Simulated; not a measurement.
## Run report: Zn₃₂Se₃₂, single-point calculation

The run: single-point calculation of Zn₃₂Se₃₂ (defect cell, 64 atoms in the cell). Method and program: DFT, r2SCAN, PAW, plane waves.

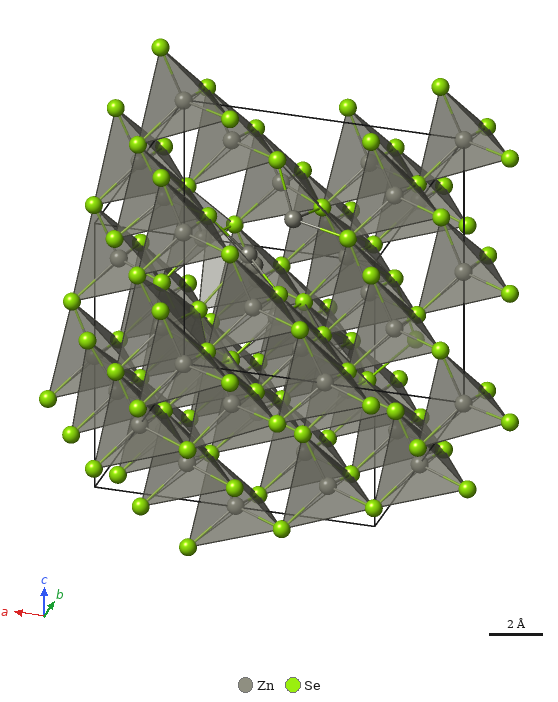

The structure as given in the input (polyhedral view of the cell of the calculation, seen at an oblique angle; polyhedra are completed across the faces of the cell). An atom can appear more than once, as a periodic image.

The input:
```yaml
crystal:
  lattice:
    - [11.266746, 0.000000, 0.000000]
    - [0.000000, 11.266746, 0.000000]
    - [0.000000, 0.000000, 11.266746]
  atoms:
    - { symbol: Zn, position: [0.000110, 0.996194, 0.999456] }
    - { symbol: Zn, position: [0.001897, 0.999964, 0.496879] }
    - { symbol: Zn, position: [0.999727, 0.502154, 0.000757] }
    - { symbol: Zn, position: [0.496400, 0.998640, 0.004629] }
    - { symbol: Zn, position: [0.495676, 0.005841, 0.493552] }
    - { symbol: Zn, position: [0.496699, 0.508220, 0.992971] }
    - { symbol: Zn, position: [0.500892, 0.471599, 0.499922] }
    - { symbol: Zn, position: [0.619677, 0.593514, 0.620735] }
    - { symbol: Zn, position: [0.247516, 0.251594, 0.998819] }
    - { symbol: Zn, position: [0.246590, 0.237508, 0.503755] }
    - { symbol: Zn, position: [0.255811, 0.744129, 0.992443] }
    - { symbol: Zn, position: [0.259109, 0.753041, 0.496168] }
    - { symbol: Zn, position: [0.750260, 0.251500, 0.010395] }
    - { symbol: Zn, position: [0.751083, 0.246958, 0.506366] }
    - { symbol: Zn, position: [0.749360, 0.748706, 0.002030] }
    - { symbol: Zn, position: [0.702181, 0.787073, 0.557437] }
    - { symbol: Zn, position: [0.247699, 0.997617, 0.246261] }
    - { symbol: Zn, position: [0.246632, 0.996626, 0.752165] }
    - { symbol: Zn, position: [0.256118, 0.501608, 0.245326] }
    - { symbol: Zn, position: [0.256295, 0.497365, 0.752719] }
    - { symbol: Zn, position: [0.752532, 0.996882, 0.251148] }
    - { symbol: Zn, position: [0.753517, 0.009267, 0.759254] }
    - { symbol: Zn, position: [0.748536, 0.506953, 0.259890] }
    - { symbol: Zn, position: [0.761174, 0.462131, 0.762520] }
    - { symbol: Zn, position: [0.998676, 0.248394, 0.248324] }
    - { symbol: Zn, position: [0.994953, 0.253055, 0.749691] }
    - { symbol: Zn, position: [0.996050, 0.746865, 0.257583] }
    - { symbol: Zn, position: [0.990454, 0.747872, 0.750564] }
    - { symbol: Zn, position: [0.498145, 0.249983, 0.242620] }
    - { symbol: Zn, position: [0.496515, 0.241642, 0.751062] }
    - { symbol: Zn, position: [0.498548, 0.746121, 0.253306] }
    - { symbol: Zn, position: [0.538325, 0.775592, 0.721580] }
    - { symbol: Se, position: [0.027926, 0.547850, 0.447752] }
    - { symbol: Se, position: [0.123683, 0.123788, 0.122049] }
    - { symbol: Se, position: [0.119916, 0.120932, 0.629314] }
    - { symbol: Se, position: [0.125053, 0.626632, 0.124735] }
    - { symbol: Se, position: [0.130898, 0.632517, 0.625076] }
    - { symbol: Se, position: [0.624649, 0.120456, 0.126732] }
    - { symbol: Se, position: [0.623092, 0.121210, 0.625890] }
    - { symbol: Se, position: [0.623073, 0.624162, 0.124880] }
    - { symbol: Se, position: [0.377018, 0.377775, 0.116710] }
    - { symbol: Se, position: [0.367748, 0.362239, 0.626880] }
    - { symbol: Se, position: [0.373067, 0.869014, 0.125369] }
    - { symbol: Se, position: [0.376125, 0.880779, 0.623097] }
    - { symbol: Se, position: [0.874202, 0.381818, 0.131239] }
    - { symbol: Se, position: [0.879383, 0.373774, 0.618624] }
    - { symbol: Se, position: [0.876481, 0.872151, 0.124761] }
    - { symbol: Se, position: [0.876937, 0.885347, 0.631200] }
    - { symbol: Se, position: [0.371490, 0.126171, 0.368178] }
    - { symbol: Se, position: [0.370468, 0.120274, 0.878151] }
    - { symbol: Se, position: [0.380754, 0.616975, 0.380524] }
    - { symbol: Se, position: [0.389689, 0.635204, 0.854068] }
    - { symbol: Se, position: [0.875326, 0.123661, 0.374716] }
    - { symbol: Se, position: [0.877584, 0.130958, 0.883526] }
    - { symbol: Se, position: [0.838700, 0.659463, 0.388052] }
    - { symbol: Se, position: [0.865932, 0.619138, 0.870945] }
    - { symbol: Se, position: [0.141700, 0.362652, 0.364063] }
    - { symbol: Se, position: [0.123604, 0.377784, 0.873864] }
    - { symbol: Se, position: [0.126462, 0.873205, 0.374708] }
    - { symbol: Se, position: [0.122688, 0.867711, 0.873525] }
    - { symbol: Se, position: [0.628301, 0.363088, 0.368578] }
    - { symbol: Se, position: [0.616908, 0.366590, 0.881357] }
    - { symbol: Se, position: [0.621206, 0.876357, 0.375616] }
    - { symbol: Se, position: [0.629283, 0.882408, 0.882423] }
  symmetry: { detect: false }
kpoints:
  mp_grid: { grid: [1, 1, 1], shift: [0.25, 0.25, 0.25] }
hamiltonian:
  xc: r2scan
scf:
  occupations: { method: fermi_dirac, width: 0.01 }
output:
  forces: true
  eigenvalues: true
  populations: true
  eigenstates: { kpoints: [[0.25, 0.25, 0.25]], e_range: [-6.0, 6.0], localisation: true }
```

Hardware: 1 × NVIDIA H100 80GB HBM3, 4 threads of AMD EPYC, 65 GiB of memory available, shared host.

Launched with:
```bash
dft run in.yaml --threads 4 --pin off --max-ram 61750MiB --runs-dir r --events-out ev --progress --plain --backend cuda --devices 0, --max-vram 37GiB
```

Output:
```
Pseudopotentials: kind: paw
Functional definition: r2SCAN
  parameter k0 = 0.174
  parameter k1 = 0.065
  parameter a1 = 4.9479
  exchange = r2scan_x(k0 = k0, k1 = k1, a1 = a1)
  correlation = r2scan_c
Crystal: 64 atoms, lattice volume = 1430.196 Å³
Basis set: ecut = 500 eV, 36257 PW (Γ), exchange–correlation on 360×360×360 points (64 copies of the dense FFT grid, shifted against one another)
Bands: 538, of which v1, the nominal top of the filled ones, is band 448 counted from 1 (447 counted from 0)
Symmetry: 1 space group operations
k-points: 1
Non-local potential: Zn, projectors of the file, l = 0: 2, l = 1: 2, l = 2: 3, l = 3: 1
Non-local potential: Se, projectors of the file, l = 0: 2, l = 1: 2, l = 2: 3, l = 3: 1
PAW form: soft (Blöchl's): semilocal exchange-correlation on the pseudo side does not see the compensation charge
PAW frozen core: Zn, regenerated for the run's functional (the file was generated under x = pbe(κ = 0.804, μ = 0.2195149727645171), c = pbe(β = 0.06672455060314922))
PAW frozen core: Se, regenerated for the run's functional (the file was generated under x = pbe(κ = 0.804, μ = 0.2195149727645171), c = pbe(β = 0.06672455060314922))
PAW one-centre angular grid: Zn, 590 points (default); XC on 261 of its mesh's 2673 points in the sphere
PAW one-centre angular grid: Se, 590 points (default); XC on 160 Gauss nodes
Initial density: superposition of atomic densities (neutral atoms: chi_scale 0, normalization atom), corrected by the library's trained network
Initial wavefunctions: pseudopotential atomic-orbital guess
Functional: x = r2scan, c = r2scan; τ floored in thin density (d = 2e-4 eV/Å³)
SCF iter   1: F=—  HF=-281768.054504 eV  |F-HF|=—  |Δ(HF+E_count)|=         —  Δρ=1.42e-2  dr2=1.50e0  dr2_τ=1.82e-1  ethr=1.77e-3  ⟨swp⟩=5.0  Hψ=1961  notcnv=0  defer=43
preconditioner: auto → Resta (q_TF=auto, 2.524 Å⁻¹)  ε∞=5.1  [insulator: Δε(μ)=1.277 eV  Ē_g=11.704 eV  σ=0.010 eV  W_gap=1.00  n_scr=388 (ndim 8)  ℏωp=23.6 eV  f_vac=0.105  D(μ)=0.00/eV (n_scr^D=0)  ε∞_Penn≈5.1]
SCF iter   2: F=—  HF=-281767.981883 eV  |F-HF|=—  |Δ(HF+E_count)|=   7.26e-2  Δρ=2.34e-3  dr2=1.07e-1  dr2_τ=6.15e-3  ethr=1.67e-4  ⟨swp⟩=2.0  Hψ=880  notcnv=0  defer=85
SCF iter   3: F=—  HF=-281767.942256 eV  |F-HF|=—  |Δ(HF+E_count)|=   3.96e-2  Δρ=3.16e-3  dr2=9.14e-2  dr2_τ=3.56e-4  ethr=1.19e-5  ⟨swp⟩=3.0  Hψ=715  notcnv=0  defer=85
SCF iter   4: F=—  HF=-281767.936395 eV  |F-HF|=—  |Δ(HF+E_count)|=   5.86e-3  Δρ=1.12e-3  dr2=1.59e-2  dr2_τ=1.02e-4  ethr=1.02e-5  ⟨swp⟩=2.0  Hψ=714  notcnv=0  defer=85
SCF iter   5: F=—  HF=-281767.935667 eV  |F-HF|=—  |Δ(HF+E_count)|=   7.29e-4  Δρ=2.50e-4  dr2=1.33e-3  dr2_τ=2.01e-5  ethr=1.78e-6  ⟨swp⟩=2.0  Hψ=815  notcnv=0  defer=85
SCF iter   6: F=—  HF=-281767.932136 eV  |F-HF|=—  |Δ(HF+E_count)|=   3.53e-3  Δρ=1.64e-4  dr2=3.30e-4  dr2_τ=2.79e-6  ethr=1.49e-7  ⟨swp⟩=2.0  Hψ=741  notcnv=0  defer=85
SCF iter   7: F=—  HF=-281767.932079 eV  |F-HF|=—  |Δ(HF+E_count)|=   5.76e-5  Δρ=6.24e-5  dr2=5.43e-5  dr2_τ=8.70e-7  ethr=3.69e-8  ⟨swp⟩=2.0  Hψ=709  notcnv=0  defer=85
SCF iter   8: F=—  HF=-281767.934887 eV  |F-HF|=—  |Δ(HF+E_count)|=   2.81e-3  Δρ=1.71e-5  dr2=4.75e-6  dr2_τ=6.75e-8  ethr=6.06e-9  ⟨swp⟩=2.0  Hψ=741  notcnv=0  defer=85
SCF iter   9: F=—  HF=-281767.934892 eV  |F-HF|=—  |Δ(HF+E_count)|=   4.94e-6  Δρ=7.30e-6  dr2=7.42e-7  dr2_τ=1.03e-8  ethr=5.30e-10  ⟨swp⟩=2.0  Hψ=901  notcnv=0  defer=85
SCF iter  10: F=—  HF=-281767.934893 eV  |F-HF|=—  |Δ(HF+E_count)|=   3.04e-7  Δρ=5.25e-6  dr2=2.67e-7  dr2_τ=4.34e-9  ethr=8.28e-11  ⟨swp⟩=2.0  Hψ=901  notcnv=0  defer=85
SCF iter  11: F=-281767.934892 eV  HF=-281767.934892 eV  |F-HF|=2.13e-8  |Δ(HF+E_count)|=   1.31e-7  Δρ=2.18e-6  dr2=3.79e-8  dr2_τ=5.17e-10  ethr=1.12e-11  ⟨swp⟩=11.0  Hψ=2996  notcnv=0
SCF 1 converged in 11 iterations: F = -281767.934892 eV  dr2 = 3.79e-8
  greatest PAW one-centre occupation: 1.000 electrons in one spin orbital (limit 2), on the Se atom at site 32 (counted from 0), in its partial waves of l = 2
```

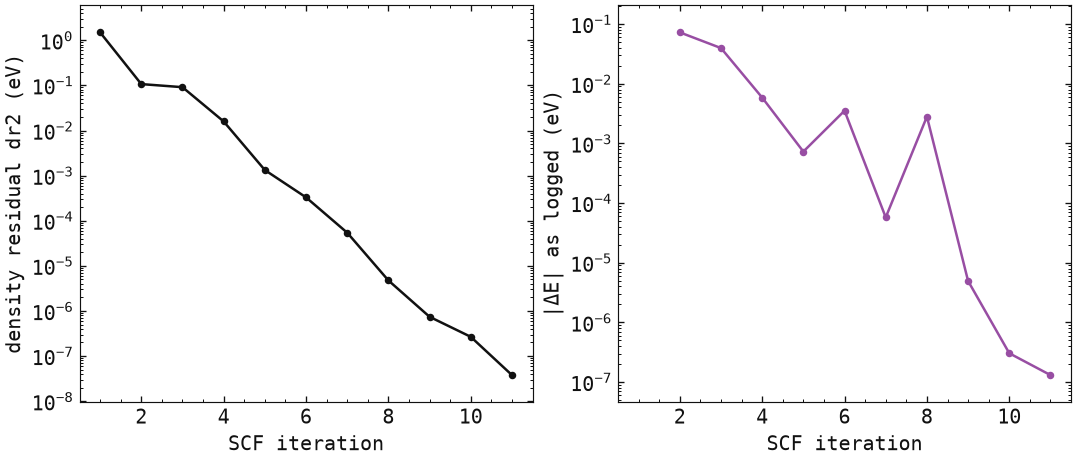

Convergence of the self-consistent field: density residual dr2 and size of the energy change against the SCF iteration. The residual falls at every step.

```
NSCF: frozen V_eff on 1 k-points
SCF converged after 11 iterations
Free energy (F): -281767.934892 eV
Harris-Foulkes:  -281767.934892 eV  (|F-HF|=2.13e-8)
Internal energy: -281767.934892 eV  (E = F + TS)
E sigma→0 (E₀):  -281767.934892 eV
Fermi energy:    8.004802 eV
--- Per-component energies (eV) ---
  E_band       = -12625.430797
  E_kinetic    = 7996.015237
  E_local      = -139860.540473  (includes V_loc(G=0)·N_el)
  E_nonlocal   = 718.605941
  E_hartree    = 64933.429695
  E_xc         = -7118.922306
  E_vxc        = -5108.614733  (∫ρ·V_xc dr)
  E_paw        = -120795.157163  (= ΣΔE_a)
  E_vpaw       = -6497.625058  (= ΣTr[D̂ρ^β])
  E_aug_tail   = -0.008049  (compensation charges beyond the density's cutoff)
  E_vtau       = 259.842577  (kinetic-family band-sum trace: ∫τ·v_τ [+ j·A + Jᵃ·Aᵃ] dr)
  E_ewald      = -87579.041326
  E_core_change = -62.316448  (= ΣΔE_core)
  E_smearing   = -0.000000  (= −TS)
  E_closure    = 0.000000  (closes the sum)
  Σ components = -281767.934892   (vs F -281767.934892, Δ=0.00e0)
--- Forces (eV/Å), atoms counted from 1 ---
  atom   1  Zn     0.00958468    -0.00540352     0.00252349
  atom   2  Zn    -0.00437761     0.00080709    -0.00152665
  atom   3  Zn     0.00462913    -0.00384501     0.00279883
  atom   4  Zn    -0.00087527    -0.00025083    -0.00078293
  atom   5  Zn    -0.00628902     0.01276497    -0.01881868
  atom   6  Zn     0.00761294     0.01006835    -0.00252644
  atom   7  Zn     0.06431190    -0.00666381     0.06956834
  atom   8  Zn    -0.00648725     0.04843618    -0.00111381
  atom   9  Zn    -0.00131051    -0.00102609     0.00121103
  atom  10  Zn    -0.00951082     0.00354392     0.00235350
  atom  11  Zn     0.00549271    -0.00044421    -0.00717567
  atom  12  Zn     0.01742728     0.01274348     0.00049259
  atom  13  Zn    -0.02260815    -0.01105197     0.00144550
  atom  14  Zn     0.02756078     0.02276798     0.00080675
  atom  15  Zn    -0.00222774    -0.00160368     0.00483261
  atom  16  Zn    -0.01295232    -0.02368867    -0.00516067
  atom  17  Zn    -0.00034464     0.00374800    -0.00241265
  atom  18  Zn     0.00131322    -0.00183766    -0.00982305
  atom  19  Zn     0.00478409    -0.00988247    -0.00742013
  atom  20  Zn     0.01502849    -0.00515859    -0.00509022
  atom  21  Zn    -0.00942560    -0.00401726     0.00938981
  atom  22  Zn     0.00973016     0.02595123     0.01387818
  atom  23  Zn    -0.00930546     0.00030809     0.01051863
  atom  24  Zn    -0.01795792    -0.02243005    -0.05330778
  atom  25  Zn     0.00078329     0.00062550     0.01058282
  atom  26  Zn     0.00189690     0.00629617    -0.03651669
  atom  27  Zn    -0.01701872     0.02585575    -0.01965655
  atom  28  Zn    -0.00524991     0.00431021     0.00123338
  atom  29  Zn     0.00226228    -0.00060595     0.00052398
  atom  30  Zn    -0.00304153     0.00303970     0.00905035
  atom  31  Zn     0.00909459     0.00267735     0.00272525
  atom  32  Zn     0.01125335    -0.02158752    -0.02713944
  atom  33  Se     0.05458424     0.09114341     0.01023524
  atom  34  Se    -0.00120061    -0.00996862    -0.00078736
  atom  35  Se     0.01883179     0.00340312     0.00219824
  atom  36  Se     0.00518840    -0.01003633    -0.01667527
  atom  37  Se    -0.04172064    -0.01332572    -0.01625705
  atom  38  Se     0.00943325     0.00538955    -0.00309119
  atom  39  Se     0.00055234     0.00421660     0.00905331
  atom  40  Se    -0.00843637    -0.00352286    -0.01116091
  atom  41  Se    -0.00175879     0.00325063    -0.00586473
  atom  42  Se    -0.02266033    -0.00259309     0.00395458
  atom  43  Se     0.00232281    -0.00450435    -0.00236955
  atom  44  Se    -0.02042418     0.01519641     0.00512055
  atom  45  Se     0.01717442     0.01357133     0.01295807
  atom  46  Se    -0.08276557    -0.08956333     0.10483319
  atom  47  Se     0.00245632     0.01137386    -0.01601432
  atom  48  Se     0.00234279    -0.01654544     0.00380196
  atom  49  Se     0.00582624    -0.01604180     0.00597257
  atom  50  Se     0.00228475    -0.00148596    -0.00470296
  atom  51  Se     0.00771343     0.00831932     0.00177030
  atom  52  Se    -0.01627286    -0.02427944     0.01341668
  atom  53  Se     0.00503246    -0.00810990    -0.01018893
  atom  54  Se    -0.00623929     0.00345506     0.00275083
  atom  55  Se     0.02888197    -0.06953650    -0.00401267
  atom  56  Se    -0.01559021     0.01394982    -0.02310156
  atom  57  Se    -0.01255114    -0.04474282    -0.02132115
  atom  58  Se     0.01181917     0.01906524     0.01174203
  atom  59  Se     0.00211360     0.01255125     0.00778455
  atom  60  Se    -0.00434582    -0.00166802     0.01113296
  atom  61  Se    -0.01285120     0.00484853    -0.02265999
  atom  62  Se     0.03504966     0.00051425    -0.00674633
  atom  63  Se    -0.02173267     0.04202419     0.00543641
  atom  64  Se    -0.00686489    -0.00082094     0.00727687
  max |Σ_I F_I| component: 5.20e-5 eV/Å
--- Band table (eV) ---
  k-point 0: bands = ["-42.0235", "-42.0201", "-41.7053", "-41.6891", "-41.6259", "-41.5868", "-41.5849", "-41.5683", "-41.4564", "-41.4538", ... 328 levels left out ..., "0.5594", "0.5757", "0.5802", "0.5938", "0.6130", "0.6201", "0.6326", "0.6434", "0.6570", "0.6663", "0.6938", "0.8243", "0.8533", "0.8763", "1.3084", "1.5278", "1.5457", "1.6365", "1.7434", "1.7771", "1.8073", "1.8686", "1.8976", "1.9186", "1.9451", "1.9588", "1.9968", "2.0173", "2.0961",
      "2.1527", "2.1735", "2.2435", "2.3026", "2.3174", "2.4276", "2.5328", "2.6803", "2.8104", "2.8837", "2.9540", "3.0578", "3.1392", "3.2039", "3.5787", "3.6051", "3.6847", "3.7028", "3.7433", "3.7855", "3.8322", "3.8683", "3.9011", "3.9580", "3.9965", "4.1144", "4.1477", "4.1813", "4.2651", "4.3033", "4.3434", "4.3762", "4.3829", "4.4187", "4.4871", "4.5098", "4.5487", "4.5696", "4.5965", "4.6454",
      "4.6817", "4.7084", "4.7496", "4.8419", "4.8667", "4.9306", "4.9743", "5.0439", "5.0646", "5.1033", "5.1211", "5.1632", "5.1892", "5.2243", "5.2480", "5.2870", "5.3000", "5.3386", "5.3516", "5.3931", "5.4076", "5.4485", "5.4942", "5.5620", "5.6159", "5.6924", "5.7595", "5.7853", "5.8167", "5.8862", "5.9041", "5.9390", "5.9632", "6.0429", "6.0990", "6.1537", "6.4116", "6.4490", "6.5824", "7.0077",
      "7.4464", "8.5632", "8.7332", "9.2076", "9.3490", "9.6988", "10.0179", "10.1129", "10.3794", "10.4952", "10.5181", "10.6338", "10.6747", "10.7365", "10.7543", "10.7926", "10.8031", "10.8311", "10.8981", "10.9422", "10.9696", "11.0946", "11.1451", "11.2363", "11.2513", "11.3162", "11.3489", "11.3813", "11.4391", "11.4876", "11.5138", "11.5474", "11.5645", "11.6124", "11.6432", "11.6890", "11.7482", "11.8395", "11.8840", "11.9728",
      "12.0279", "12.2104", "12.3015", "12.3566", "12.4435", "12.6203", "12.6581", "12.6851", "12.7577", "12.7769", "12.8145", "12.8371", "12.9015", "12.9383", "12.9724", "13.0301", "13.0638", "13.1076", "13.1774", "13.2333", "13.2920", "13.3838", "13.4083", "13.4242", "13.5071", "13.5458", "13.5764", "13.6890", "13.7077", "13.7358", "13.8046", "13.8309", "13.8626", "13.9248", "13.9515", "13.9916", "14.0190", "14.0765", "14.1217", "14.1442",
      "14.1664", "14.2167", "14.2436", "14.2747", "14.3295", "14.3741", "14.3789", "14.4665", "14.5389", "14.5671", "14.5803"]
--- Löwdin populations: 64 sites ---
  site symbol       q [e]
     0     Zn     10.7249
     1     Zn     10.7210
     2     Zn     10.7315
     3     Zn     10.7222
     4     Zn     10.7329
     5     Zn     10.7269
     6     Zn     10.9360
     7     Zn     11.6000
     8     Zn     10.7248
     9     Zn     10.7173
    10     Zn     10.7363
    11     Zn     10.7223
    12     Zn     10.7290
    13     Zn     10.7259
    14     Zn     10.7241
    15     Zn     11.0913
    16     Zn     10.7235
    17     Zn     10.7225
    18     Zn     10.7229
    19     Zn     10.7336
    20     Zn     10.7243
    21     Zn     10.7285
    22     Zn     10.7332
    23     Zn     10.8183
    24     Zn     10.7234
    25     Zn     10.7293
    26     Zn     10.7255
    27     Zn     10.7240
    28     Zn     10.7221
    29     Zn     10.7223
    30     Zn     10.7247
    31     Zn     11.0163
    32     Se     15.9620
    33     Se     17.0847
    34     Se     17.0767
    35     Se     17.0670
    36     Se     16.6779
    37     Se     17.0817
    38     Se     17.0919
    39     Se     17.0862
    40     Se     17.0828
    41     Se     17.0924
    42     Se     17.0847
    43     Se     17.0985
    44     Se     17.0812
    45     Se     17.0152
    46     Se     17.0799
    47     Se     17.1024
    48     Se     17.0745
    49     Se     17.0887
    50     Se     17.0873
    51     Se     17.0601
    52     Se     17.0844
    53     Se     17.0833
    54     Se     16.7356
    55     Se     17.0855
    56     Se     16.8283
    57     Se     17.0816
    58     Se     17.0784
    59     Se     17.0821
    60     Se     17.0932
    61     Se     17.0660
    62     Se     17.0771
    63     Se     17.1042
  spilling = 0.007214 (of n_electrons = 896.000000)
```

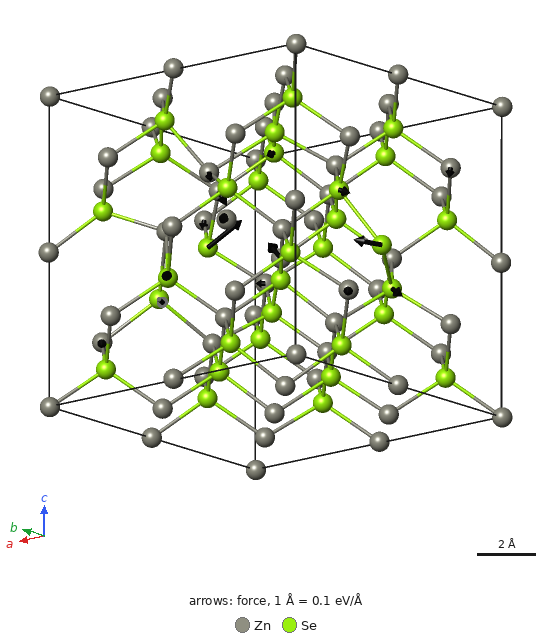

Forces on the atoms as black arrows (ball-and-stick view of the cell of the calculation, seen at an oblique angle); the smallest are left out. The largest act on Se46 (0.16 eV/Å); Se33 (0.11 eV/Å); Zn7 (0.09 eV/Å); Se55 (0.08 eV/Å), among others. Atoms are counted from 1 in the order of the input and aren't labelled in the picture. 

Results in brief:

```csv
quantity,value
outcome,converged
electrons treated,896
free energy,−281767.9349 eV
Fermi energy,8.005 eV
largest force (length of the vector),0.161 eV/Å
wall time,11 s (CPU time 22 s)
peak memory,3.8 GiB
```

Notes:

The k-point mesh is coarse for a cell of this size, so the results may not be converged.
